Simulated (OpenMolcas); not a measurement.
# A workflow on CHFO (formyl fluoride)

Wanted: the energy (UHF/STO-3G), then the energy (CASSCF(4,4)/STO-3G), then a single-point energy (CASPT2(4,4)/STO-3G), then the energy (SC-NEVPT2(4,4)/STO-3G), then a single-point energy (MRCI(4,4)/STO-3G) of CHFO (formyl fluoride). 

The results are computed with OpenMolcas 26.06.

2 further runs of the same task are left out: 1 for a known fault of the program, 1 that didn't finish.

## Step 1: The molecule

CHFO has 4 atoms, charge 0, and is taken as a singlet. As SMILES, `O=CF`. The C2–F3 distance was set to 2.347 Å, away from the relaxed value. At this shape a bond of the SMILES string is far longer than usual.

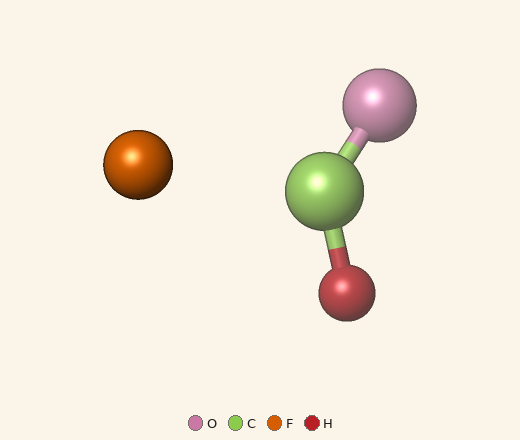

Viewed from a chosen angle; oxygen pink, carbon green, fluorine orange, hydrogen red.

## Step 2: A single-point energy at UHF/STO-3G (run 1)

Contents of struct.xyz:

```xyz
4

O     -1.365243     1.069134     0.983184
C     -0.525303     0.946454     0.176134
F      0.584370    -1.090860    -0.181350
H     -0.120513     1.694624    -0.518356
```

Contents of step1.input:

```
* CHFO Hartree-Fock
&GATEWAY
BasLib=$CurrDir
Coord=struct.xyz
Basis=STO-3G
Group=NoSym
&SEWARD
&SCF
UHF
Scramble=0.25
PrOrbitals=1 1
```

The basis set STO-3G is read from a file made from the Basis Set Exchange's data (not shown).

Started as:

```bash
$ export MOLCAS_MEM=1860
$ pymolcas step1.input > step1.log
```

The program printed (excerpt; [...] marks lines left out):

```text
--- Start Module: gateway ---
[...]
--- Stop Module: gateway /rc=_RC_ALL_IS_WELL_ ---
--- Start Module: seward ---
[...]
      Basis functions           16
--- Stop Module: seward /rc=_RC_ALL_IS_WELL_ ---
--- Start Module: scf ---
[...]
       Convergence after  34 Iterations
[...]
::    Total SCF energy                               -209.7214512371
[...]
      Total spin, S                                     0.6606768063
[...]
      Total electronic charge=   24.000000
      Total            charge=   -0.000000
[...]
      Dipole Moment (debye):
      Origin of the operator (angstrom)=   -0.3575    0.1967    0.2890
                   X=  6.9786E-01               Y=  5.2138E-01               Z= -9.0635E-01           Total=  1.2571E+00
      Quadrupole Moment (debye*angstrom):
[...]
--- Stop Module: scf /rc=_RC_ALL_IS_WELL_ ---
[...]
```

Wall time 1.8 s (1 thread of Arm Neoverse V2, shared host); peak memory 0.37 GiB.

## Step 3: A single-point energy at CASSCF(4,4)/STO-3G (run 2)

struct.xyz is that of step 2.

Contents of step2.inp:

```
&GATEWAY
 BasLib=$CurrDir
 Coord=struct.xyz
 Basis=STO-3G
 Group=NoSym

&SEWARD

&RASSCF
 FileOrb=$CurrDir/step1.UnaOrb
 Spin=1
 Nactel=4 0 0
 Inactive=10
 Ras2=4
 OrbListing=Nothing
```

The basis set STO-3G is read from a file made from the Basis Set Exchange's data (not shown).

Started as:

```bash
$ export MOLCAS_MEM=1860
$ pymolcas step2.inp > step2.log
```

The program printed (excerpt; [...] marks lines left out):

```text
--- Start Module: gateway ---
[...]
--- Stop Module: gateway /rc=_RC_ALL_IS_WELL_ ---
--- Start Module: seward ---
[...]
      Basis functions           16
--- Stop Module: seward /rc=_RC_ALL_IS_WELL_ ---
--- Start Module: rasscf ---
[...]
      Number of active orbitals                  4
[...]
      Spin quantum number                      0.0
[...]
      Active orbitals                            4
[...]
      Number of CSFs                            20
[...]
      Number of root(s) required                 1
[...]
      Convergence after 15 iterations
[...]
      printout of CI-coefficients larger than  0.05 for root  1
      energy=    -209.772160
      conf/sym  1111     Coeff  Weight
             1  2200  -0.81395 0.66251
             6  2020   0.53179 0.28280
            10  udud   0.06682 0.00447
            14  0202   0.18578 0.03451
            20  0022  -0.12064 0.01456
      Natural orbitals and occupation numbers for root  1
      sym 1:   1.896242   1.399666   0.600335   0.103757
      ************************************************************************************************************************
      *                                                    Final results                                                     *
[...]
::    RASSCF root number  1 Total energy:   -209.77216050
[...]
      Total electronic charge=   24.000000
      Total            charge=   -0.000000
[...]
      Dipole Moment (debye):
      Origin of the operator (angstrom)=   -0.3575    0.1967    0.2890
                   X=  5.5212E-01               Y=  5.9254E-01               Z= -7.8517E-01           Total=  1.1280E+00
      Quadrupole Moment (debye*angstrom):
[...]
--- Stop Module: rasscf /rc=_RC_ALL_IS_WELL_ ---
[...]
```

Run time: 1.5 s. Hardware: 1 thread of Arm Neoverse V2, shared host; peak memory 0.37 GiB.

## Step 4: A single-point energy at CASPT2(4,4)/STO-3G (run 3)

struct.xyz is that of step 3.

Contents of step3.inp:

```
&GATEWAY
 BASLIB
 $CurrDir
 COORD
 struct.xyz
 BASIS
 STO-3G
 GROUP
 NoSym

&SEWARD

&RASSCF
 FILEORB
 $CurrDir/step2.RasOrb
 SPIN
 1
 NACTEL
 4 0 0
 INACTIVE
 10
 RAS2
 4
 ORBLISTING
 Nothing

&CASPT2
 IMAGINARY
 0.1
 FROZEN
 3
```

The basis set STO-3G is read from a file made from the Basis Set Exchange's data (not shown).

Started as:

```bash
$ export MOLCAS_MEM=1860
$ pymolcas step3.inp > step3.log
```

The program printed (excerpt; [...] marks lines left out):

```text
--- Start Module: gateway ---
[...]
--- Stop Module: gateway /rc=_RC_ALL_IS_WELL_ ---
[...]
      Basis functions           16
[...]
--- Start Module: rasscf ---
[...]
      Number of active orbitals                  4
[...]
      Spin quantum number                      0.0
[...]
      Active orbitals                            4
[...]
      Number of CSFs                            20
[...]
      Number of root(s) required                 1
[...]
      Convergence after  4 iterations
[...]
      printout of CI-coefficients larger than  0.05 for root  1
      energy=    -209.772160
      conf/sym  1111     Coeff  Weight
             1  2200  -0.81395 0.66251
             6  2020   0.53179 0.28280
            10  udud   0.06682 0.00447
            14  0202   0.18578 0.03451
            20  0022  -0.12064 0.01456
      Natural orbitals and occupation numbers for root  1
      sym 1:   1.896242   1.399666   0.600335   0.103756
      ************************************************************************************************************************
      *                                                    Final results                                                     *
[...]
::    RASSCF root number  1 Total energy:   -209.77216050
[...]
      Total electronic charge=   24.000000
      Total            charge=   -0.000000
[...]
      Dipole Moment (debye):
      Origin of the operator (angstrom)=   -0.3575    0.1967    0.2890
                   X=  5.5212E-01               Y=  5.9253E-01               Z= -7.8517E-01           Total=  1.1280E+00
      Quadrupole Moment (debye*angstrom):
[...]
--- Stop Module: rasscf /rc=_RC_ALL_IS_WELL_ ---
--- Start Module: caspt2 ---
[...]
 ###    WARNING: User changed nr of frozen orbitals.                         ###
 ###############################################################################
[...]
      E2 (Variational):          -0.0717801980
      Total energy:            -209.8439406970
[...]
      Reference weight:           0.96797
[...]
::    CASPT2 Root  1     Total energy:   -209.84394070
[...]
--- Stop Module: caspt2 /rc=_RC_ALL_IS_WELL_ ---
[...]
```

Run time: 1.4 s. Hardware: 1 thread of Arm Neoverse V2, shared host; peak memory 0.37 GiB.

## Step 5: A single-point energy at SC-NEVPT2(4,4)/STO-3G (run 4)

struct.xyz is that of step 4.

Contents of step4.input:

```
* CHFO NEVPT2
>>> EXPORT MOLCAS_PRINT=2

&GATEWAY
 BasLib
 $CurrDir
 Coord
 struct.xyz
 Basis
 STO-3G
 Group
 NoSym

&SEWARD

&RASSCF
 FileOrb
 $CurrDir/step2.RasOrb
 Spin
 1
 Nactel
 4 0 0
 Inactive
 10
 Ras2
 4
 OrbListing
 Nothing

&CASPT2
 SC-NEVPT2
 Frozen
 3
```

The basis set STO-3G is read from a file made from the Basis Set Exchange's data (not shown).

Started as:

```bash
$ export MOLCAS_MEM=1860
$ pymolcas step4.input > step4.log
```

The program printed (excerpt; [...] marks lines left out):

```text
--- Start Module: gateway ---
[...]
--- Stop Module: gateway /rc=_RC_ALL_IS_WELL_ ---
[...]
      Basis functions           16
[...]
--- Start Module: rasscf ---
[...]
      Number of active orbitals                  4
[...]
      Spin quantum number                      0.0
[...]
      Active orbitals                            4
[...]
      Number of CSFs                            20
[...]
      Number of root(s) required                 1
[...]
      Convergence after  4 iterations
[...]
      printout of CI-coefficients larger than  0.05 for root  1
      energy=    -209.772160
      conf/sym  1111     Coeff  Weight
             1  2200  -0.81395 0.66251
             6  2020   0.53179 0.28280
            10  udud   0.06682 0.00447
            14  0202   0.18578 0.03451
            20  0022  -0.12064 0.01456
      Natural orbitals and occupation numbers for root  1
      sym 1:   1.896242   1.399666   0.600335   0.103756
      ************************************************************************************************************************
      *                                                    Final results                                                     *
[...]
::    RASSCF root number  1 Total energy:   -209.77216050
[...]
      Total electronic charge=   24.000000
      Total            charge=   -0.000000
[...]
      Dipole Moment (debye):
      Origin of the operator (angstrom)=   -0.3575    0.1967    0.2890
                   X=  5.5212E-01               Y=  5.9253E-01               Z= -7.8517E-01           Total=  1.1280E+00
      Quadrupole Moment (debye*angstrom):
[...]
--- Stop Module: rasscf /rc=_RC_ALL_IS_WELL_ ---
--- Start Module: caspt2 ---
[...]
 ###    WARNING: User changed nr of frozen orbitals.                         ###
 ###############################################################################
[...]
      E2 (Variational):          -0.0710186889
[...]
      E2 (Variational):          -0.0706726121
      Total energy:            -209.8428331110
[...]
      Reference weight:           0.96921
[...]
::    SC-NEVPT2 Root  1     Total energy:   -209.84283311
[...]
--- Stop Module: caspt2 /rc=_RC_ALL_IS_WELL_ ---
[...]
```

Wall time 1.4 s (1 thread of Arm Neoverse V2, shared host); peak memory 0.37 GiB.

## Step 6: The energy at MRCI(4,4)/STO-3G (run 5)

struct.xyz is that of step 5.

Contents of step5.inp:

```
&GATEWAY
  BasLib
  $CurrDir
  Coord
  struct.xyz
  Basis
  STO-3G
  Group
  NoSym

&SEWARD

&RASSCF
  FileOrb
  $CurrDir/step2.RasOrb
  Spin
  1
  Nactel
  4 0 0
  Inactive
  10
  Ras2
  4
  OrbListing
  Nothing

&MOTRA
  LumOrb
  Frozen
  3

&GUGA
  Electrons
  18
  Spin
  1
  Inactive
  7
  Active
  4
  CIAll
  1

&MRCI
  SDCI
```

The basis set STO-3G is read from a file made from the Basis Set Exchange's data (not shown).

Started as:

```bash
$ export MOLCAS_MEM=1860
$ pymolcas step5.inp > step5.log
```

The program printed (excerpt; [...] marks lines left out):

```text
--- Start Module: gateway ---
[...]
--- Stop Module: gateway /rc=_RC_ALL_IS_WELL_ ---
[...]
      Basis functions           16
[...]
      Number of active orbitals                  4
[...]
      Spin quantum number                      0.0
[...]
      Active orbitals                            4
[...]
      Number of CSFs                            20
[...]
      Number of root(s) required                 1
[...]
      Convergence after  4 iterations
[...]
      printout of CI-coefficients larger than  0.05 for root  1
      energy=    -209.772160
      conf/sym  1111     Coeff  Weight
             1  2200  -0.81395 0.66251
             6  2020   0.53179 0.28280
            10  udud   0.06682 0.00447
            14  0202   0.18578 0.03451
            20  0022  -0.12064 0.01456
      Natural orbitals and occupation numbers for root  1
      sym 1:   1.896242   1.399666   0.600335   0.103756
      ************************************************************************************************************************
      *                                                    Final results                                                     *
[...]
::    RASSCF root number  1 Total energy:   -209.77216050
[...]
      Dipole Moment (debye):
      Origin of the operator (angstrom)=   -0.3575    0.1967    0.2890
                   X=  5.5212E-01               Y=  5.9253E-01               Z= -7.8517E-01           Total=  1.1280E+00
      Quadrupole Moment (debye*angstrom):
[...]
      *** WARNING: Default frozen orbitals is overwritten by user input.
      *** Default values:   3
[...]
--- Start Module: guga ---
[...]
--- Stop Module: guga /rc=_RC_ALL_IS_WELL_ ---
--- Start Module: mrci ---
[...]
       (But an ACPF correction will be computed)
       USE THE DEFAULT ACPF G-VALUE GFAC=  0.11111111111111110
[...]
                      CI ENERGY:  -209.86130472
[...]
                ACPF CORRECTION:    -0.00543556
[...]
      Total electronic charge=   24.000000
      Total            charge=   -0.000000
[...]
     ACPF CORRECTION:     -0.00543556
[...]
  CI State   1     Total energy:   -209.86130472     QDav:     -0.00616197     QACPF:     -0.00543556
[...]
--- Stop Module: mrci /rc=_RC_ALL_IS_WELL_ ---
[...]
```

Run time: 2.6 s. Hardware: 1 thread of Arm Neoverse V2, shared host; peak memory 0.37 GiB.

## Step 7: Summary of results

| quantity | value |
| --- | --- |
| run 1, UHF/STO-3G: total energy | -209.72145 Eh |
| run 1, UHF/STO-3G: dipole moment | 1.26 D |
| run 1, UHF/STO-3G: HOMO energy | -7.91 eV |
| run 1, UHF/STO-3G: LUMO energy | 7.74 eV |
| run 1, UHF/STO-3G: HOMO–LUMO gap | 15.65 eV |
| run 1, UHF/STO-3G: ⟨S²⟩ | 1.097 |
| run 2, CASSCF(4,4)/STO-3G: total energy | -209.77216 Eh |
| run 2, CASSCF(4,4)/STO-3G: dipole moment (CASSCF density) | 1.13 D |
| run 3, CASPT2(4,4)/STO-3G: total energy | -209.84394 Eh |
| run 3, CASPT2(4,4)/STO-3G: dipole moment (CASSCF density) | 1.13 D |
| run 4, SC-NEVPT2(4,4)/STO-3G: total energy | -209.84283 Eh |
| run 4, SC-NEVPT2(4,4)/STO-3G: dipole moment (CASSCF density) | 1.13 D |
| run 5, MRCI(4,4)/STO-3G: total energy | -209.86130 Eh |
| run 5, MRCI(4,4)/STO-3G: dipole moment (CASSCF density) | 1.13 D |

**Reading.** ⟨S²⟩ (run 1, UHF/STO-3G) is 1.10 where a pure singlet has 0.00: the reference is spin-contaminated. Mulliken charges (run 1, UHF/STO-3G) run from -0.18 on O1 to +0.12 on C2; they depend strongly on the basis. Mulliken charges (run 4, SC-NEVPT2(4,4)/STO-3G) of the CASSCF density run from -0.16 on O1 to +0.10 on C2. Mulliken charges (run 5, MRCI(4,4)/STO-3G) of the CASSCF density run from -0.16 on O1 to +0.10 on C2.
